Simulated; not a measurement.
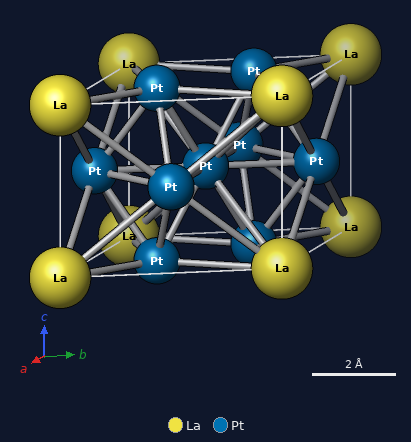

*The structure (ball-and-stick view of the cell of the calculation, seen slightly off an axis). An atom can appear more than once, as a periodic image.*

Run report: LaPt5, single-point calculation

The run: single-point calculation of LaPt5 (6 atoms in the cell). Method and program: DFT PBE, scalar-relativistic, plane waves, PAW, no spin polarisation.

The structure was built on a prototype by a generator; it need not be a known phase.

### The input
```yaml
crystal:
  lattice:
    - [5.5019755, 0.0, 0.0]
    - [-2.75098775, 4.76485055, 0.0]
    - [0.0, 0.0, 4.2580506]
  atoms:
    - { symbol: La, position: [0.0, 0.0, 0.0] }
    - { symbol: Pt, position: [0.3333333333, 0.6666666667, 0.0] }
    - { symbol: Pt, position: [0.6666666667, 0.3333333333, 0.0] }
    - { symbol: Pt, position: [0.5, 0.0, 0.5] }
    - { symbol: Pt, position: [0.5, 0.5, 0.5] }
    - { symbol: Pt, position: [0.0, 0.5, 0.5] }
basis:
  ecutwfc: 420
kpoints:
  mp_grid: { grid: [6, 6, 4] }
hamiltonian:
  xc: pbe
scf:
  occupations: { method: gaussian, width: 0.1 }
output:
  forces: true
  stress: true
  eigenvalues: true
```

Machine: 8 threads of Arm Neoverse V1, 24 GiB of memory available, shared host.

Run as:
```bash
dft run input.yaml --threads 8 --pin off --max-ram 14336MiB --backend cpu --events-out ev --progress --plain --runs-dir out
```

### What the program printed
```
Engine: dft, aarch64-unknown-linux-gnu
Pseudopotentials: kind: paw
Pseudopotential: La, paw, valence charge 11, recommended cutoff 420 eV (normal), La.paw
Pseudopotential: Pt, paw, valence charge 18, recommended cutoff 420 eV (normal), Pt.paw
Functional definition: PBE
  parameter kappa = 0.804
  parameter beta = 0.06672455060314922
  exchange = pbe_x(kappa = kappa, mu = beta*pi^2/3)
  correlation = pbe_c(beta = beta)
Crystal: 6 atoms, lattice volume = 111.629 Å³
Basis set: ecut = 420 eV, 2205 PW (Γ), exchange–correlation on 80×80×60 points (8 copies of the dense FFT grid, shifted against one another)
Bands: 61, of which v1, the nominal top of the filled ones, is band 51 counted from 1 (50 counted from 0)
Symmetry: 24 space group operations
Space group: P6/mmm (ITA 191), of the structure as read, at distance tolerance 4.8e-5 Å
k-points: 21 of 144
Non-local potential: La, projectors of the file, l = 0: 3, l = 1: 2, l = 2: 2, l = 3: 3
Non-local potential: Pt, projectors of the file, l = 0: 3, l = 1: 2, l = 2: 2, l = 3: 1
PAW form: soft (Blöchl's): semilocal exchange-correlation on the pseudo side does not see the compensation charge
PAW one-centre angular grid: La, 590 points (default); XC on 64 Gauss nodes
PAW one-centre angular grid: Pt, 590 points (default); XC on 64 Gauss nodes
Initial density: superposition of atomic densities (neutral atoms: chi_scale 0, normalization atom), corrected by the library's trained network
Initial wavefunctions: pseudopotential atomic-orbital guess
Functional: x = pbe(κ = 0.804, μ = 0.2195149727645171), c = pbe(β = 0.06672455060314922)
SCF iter   1: F=—  HF=-68869.477895 eV  |F-HF|=—  |Δ(HF+E_count)|=         —  Δρ=5.02e-3  dr2=8.46e-3  ethr=1.77e-3  ⟨swp⟩=4.9  Hψ=4078  notcnv=0
preconditioner: auto → Kerker (q_TF=auto, 2.683 Å⁻¹)  [metal: Δε(μ)=0.011 eV  Ē_g=6.676 eV  σ=0.100 eV  W_gap=0.06  n_scr=32 (ndim 8)  ℏωp=27.0 eV  f_vac=0.004  D(μ)=5.24/eV (n_scr^D=44)]
SCF iter   2: F=—  HF=-68869.480774 eV  |F-HF|=—  |Δ(HF+E_count)|=   2.88e-3  Δρ=2.78e-3  dr2=3.25e-3  ethr=8.37e-6  ⟨swp⟩=2.3  Hψ=2153  notcnv=0
SCF iter   3: F=—  HF=-68869.481904 eV  |F-HF|=—  |Δ(HF+E_count)|=   1.13e-3  Δρ=3.69e-4  dr2=3.45e-4  ethr=3.22e-6  ⟨swp⟩=2.1  Hψ=1679  notcnv=0
SCF iter   4: F=—  HF=-68869.481868 eV  |F-HF|=—  |Δ(HF+E_count)|=   3.65e-5  Δρ=1.49e-4  dr2=6.32e-5  ethr=3.42e-7  ⟨swp⟩=2.1  Hψ=1707  notcnv=0
SCF iter   5: F=—  HF=-68869.481855 eV  |F-HF|=—  |Δ(HF+E_count)|=   1.29e-5  Δρ=6.00e-5  dr2=5.43e-6  ethr=6.26e-8  ⟨swp⟩=2.0  Hψ=1896  notcnv=0
SCF iter   6: F=—  HF=-68869.481855 eV  |F-HF|=—  |Δ(HF+E_count)|=   6.06e-7  Δρ=1.19e-5  dr2=1.22e-7  ethr=5.37e-9  ⟨swp⟩=2.0  Hψ=2041  notcnv=0
SCF iter   7: F=-68869.481855 eV  HF=-68869.481855 eV  |F-HF|=4.77e-9  |Δ(HF+E_count)|=   7.05e-8  Δρ=2.74e-6  dr2=6.49e-9  ethr=9.90e-11  ⟨swp⟩=7.8  Hψ=5212  notcnv=0
SCF 1 converged in 7 iterations: F = -68869.481855 eV  dr2 = 6.49e-9
  greatest PAW one-centre occupation: 1.000 electrons in one spin orbital (limit 2), on the Pt atom at site 5 (counted from 0), in its partial waves of l = 0
SCF converged after 7 iterations
Free energy (F): -68869.481855 eV
Harris-Foulkes:  -68869.481855 eV  (|F-HF|=4.77e-9)
Internal energy: -68869.455451 eV  (E = F + TS)
E sigma→0 (E₀):  -68869.468653 eV
Entropy (-TS):   -0.026404 eV (-4.401 meV/atom)
Fermi energy:    19.210434 eV
--- Per-component energies (eV) ---
  E_band       = -956.230426
  E_kinetic    = 3386.991382
  E_local      = -10587.316739  (includes V_loc(G=0)·N_el)
  E_nonlocal   = 1093.695894
  E_hartree    = 4163.766430
  E_xc         = -1451.955116
  E_vxc        = -1666.573598  (∫ρ·V_xc dr)
  E_paw        = -52688.327932  (= ΣΔE_a)
  E_vpaw       = -1510.564922  (= ΣTr[D̂ρ^β])
  E_aug_tail   = 0.000977  (compensation charges beyond the density's cutoff)
  E_ewald      = -12786.310345
  E_smearing   = -0.026404  (= −TS)
  E_closure    = 0.000000  (closes the sum)
  Σ components = -68869.481855   (vs F -68869.481855, Δ=0.00e0)
--- Forces (eV/Å), atoms counted from 1 ---
  atom   1  La     0.00000000     0.00000000     0.00000000
  atom   2  Pt     0.00000000     0.00000000     0.00000000
  atom   3  Pt    -0.00000000    -0.00000000    -0.00000000
  atom   4  Pt     0.00000000    -0.00000000     0.00000000
  atom   5  Pt     0.00000000    -0.00000000     0.00000000
  atom   6  Pt     0.00000000    -0.00000000     0.00000000
  max |Σ_I F_I| component: 4.63e-18 eV/Å
--- Stress (GPa, compression-positive) ---
        1.661191       0.000000      -0.000000
        0.000000       1.661191      -0.000000
       -0.000000      -0.000000      14.061660
  P = ⅓ Tr σ = 5.7947 GPa (57.947 kbar)
--- Band table (eV; the first three rows and the last of 21) ---
  k-point 0: bands = ["-79.1680", "-79.1468", "-79.1468", "-78.8901", "-78.8897", "-33.7165", "-33.6797", "-33.4699", "-33.4699", "-33.3891", "-33.3891", "-33.3417", "-33.2207", "-33.2207", "-33.1377", "-33.0883", "-33.0525", "-33.0525", "-32.9903", "-32.9903", "-13.0953", "3.1281", "3.1281", "3.2340", "10.0157", "12.5922", "13.6914", "13.6914", "13.9984", "13.9984", "14.1346", "14.3064", "14.3064", "14.4145", "14.9830", "15.6898", "15.6898", "16.6759", "16.6759", "16.7442", "16.7442", "17.2361", "17.4856", "17.4856", "17.5251", "18.1360", "18.1360", "19.1899", "19.6576", "20.1005", "20.1005", "20.6166", "21.0077", "21.0077", "21.2519", "21.2519", "21.6290", "21.6325", "21.6937", "21.6937", "22.2211"]
  k-point 1: bands = ["-79.1669", "-79.1468", "-79.1468", "-78.8909", "-78.8900", "-33.7871", "-33.5975", "-33.4584", "-33.4584", "-33.4307", "-33.4307", "-33.2678", "-33.2201", "-33.2201", "-33.1755", "-33.1377", "-33.0095", "-33.0095", "-33.0031", "-33.0031", "-13.0875", "3.0839", "3.1318", "3.1318", "10.7233", "12.7403", "12.9801", "13.4592", "13.4592", "14.1960", "14.1960", "14.5310", "14.5310", "14.7258", "15.9348", "15.9348", "16.2418", "16.2418", "16.6125", "17.0004", "17.4443", "17.5305", "17.5305", "17.8282", "17.8282", "18.1919", "18.3180", "18.3180", "18.3869", "18.3869", "19.3346", "19.6586", "20.7799", "20.7799", "20.7811", "20.7811", "21.5050", "21.6936", "21.7268", "21.7268", "21.9381"]
  k-point 2: bands = ["-79.1657", "-79.1468", "-79.1468", "-78.8921", "-78.8900", "-33.8417", "-33.4651", "-33.4651", "-33.4463", "-33.4463", "-33.4293", "-33.3485", "-33.2195", "-33.2195", "-33.2099", "-33.1377", "-33.0166", "-33.0166", "-32.9737", "-32.9737", "-13.0798", "2.9415", "3.1355", "3.1355", "11.7963", "12.1159", "13.0796", "13.0796", "13.6014", "14.9434", "14.9629", "14.9629", "15.0191", "15.0191", "15.8751", "15.9393", "15.9393", "15.9507", "16.1532", "16.1532", "16.5748", "16.5748", "17.3672", "17.6235", "17.6235", "18.2878", "18.6301", "18.6301", "19.2346", "19.2346", "19.6595", "19.7908", "19.7908", "19.8444", "20.0732", "20.0732", "21.5448", "21.7536", "21.7571", "21.7571", "21.7587"]
  k-point 20: bands = ["-79.1563", "-79.1563", "-79.1468", "-78.8910", "-78.8910", "-33.6643", "-33.6643", "-33.4658", "-33.4474", "-33.4474", "-33.3996", "-33.2674", "-33.2504", "-33.2504", "-33.1889", "-33.1889", "-33.0132", "-32.9951", "-32.9951", "-32.9766", "-13.0774", "2.9732", "3.1308", "3.1308", "13.1329", "13.1329", "13.2212", "13.2212", "13.7194", "14.2994", "14.4054", "14.7976", "14.7976", "14.8764", "14.8764", "15.6220", "15.6220", "16.3005", "16.3005", "16.5238", "16.6896", "16.9415", "16.9415", "16.9472", "17.4717", "17.7149", "17.9299", "17.9299", "18.0731", "18.9520", "18.9520", "20.1220", "20.1220", "20.3668", "21.4494", "21.6039", "21.6039", "21.7465", "21.7465", "21.8209", "21.9721"]
```

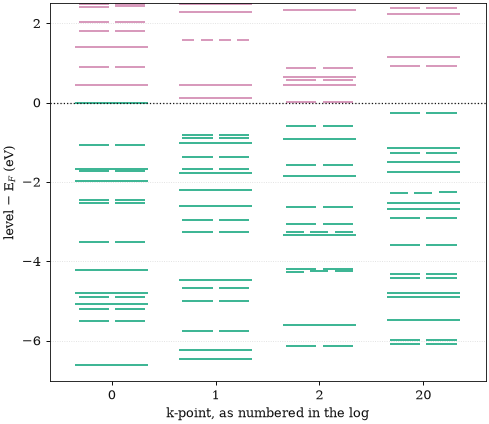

*Kohn–Sham levels near the Fermi level (dotted) at the few k-points that the log prints; levels within 0.02 eV of each other stand side by side.*

The system is metallic on the full mesh.

### Summary

| quantity | value |
| --- | --- |
| outcome | converged |
| space group (tolerance 0.01 Å) | P6/mmm (191) |
| electrons treated | 101 |
| free energy | −68869.4819 eV |
| Fermi energy | 19.210 eV |
| gap on the k-point mesh | none (metallic) |
| pressure | 5.79 GPa |
| largest force (length of the vector) | under 0.001 eV/Å |
| wall time | 1.3 s (CPU time 8.4 s) |
| peak memory | 0.65 GiB |

### Notes

Spin–orbit coupling is left out, which matters for Pt.
